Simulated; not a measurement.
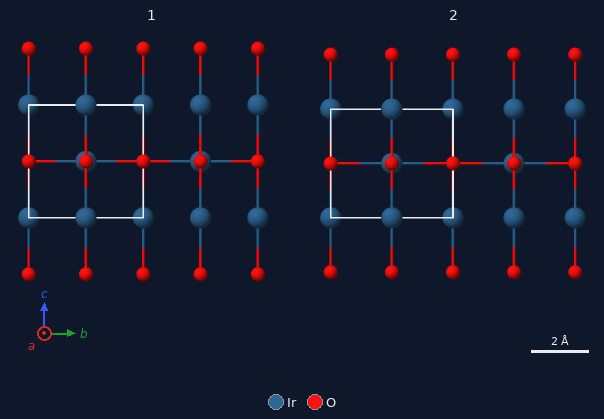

Two geometries of crystalline IrO (a generated structure, set up in P4/mmm) (coarse preliminary run), drawn at one scale. One is the start of a relaxation, the other its converged end. A polyhedral model of the cell of the calculation, repeated 1 × 2 × 1 with one cell outlined, seen along the a axis.

Method: DFT PBE, scalar-relativistic, plane waves, PAW. (plane-wave cutoff 420 eV; k-point mesh 4 × 4 × 4; occupations gaussian; smearing width 0.1 eV; collinear spin; cell and atoms relaxed; force threshold 0.04 eV/Å; at most 70 steps)

Question: Which one is relaxed?

Answer: Structure 2 is the relaxed one. The energy falls by 73.9 meV per atom in 6 accepted moves (8 points after the start). All forces vanish by symmetry, so only the cell relaxes. Pressure: 17.21 GPa at the start and 0.28 GPa at the end. The SCF was repeated twice at an unchanged geometry on a basis and grid sized afresh for the cell, which shifted the energy by 8.0 meV per atom at most. The atoms keep their places relative to the cell (all moves are under 0.005 Å). The drawn cell changes as follows: a = b 4.076 → 4.349 Å (+6.7 %), c 4.012 → 3.870 Å (−3.5 %); the volume changes by +9.8 %. Near-neighbour distances that change, for instance: Ir–O 2.038 → 2.174 Å, Ir–O 2.006 → 1.935 Å. The space group stays P4/mmm (No. 123). The program noted that the starting moments weren't kept. The run may lie on a higher electronic state than the lowest, so the end point isn't shown to be the ground-state structure. Cost: 2.2 min on 1 thread of Intel(R) Xeon(R) Platinum 8488C (Sapphire Rapids) (shared host), peak memory 0.47 GiB.

Limits of the set-up: the k-point mesh is coarse for a cell with partly filled bands.
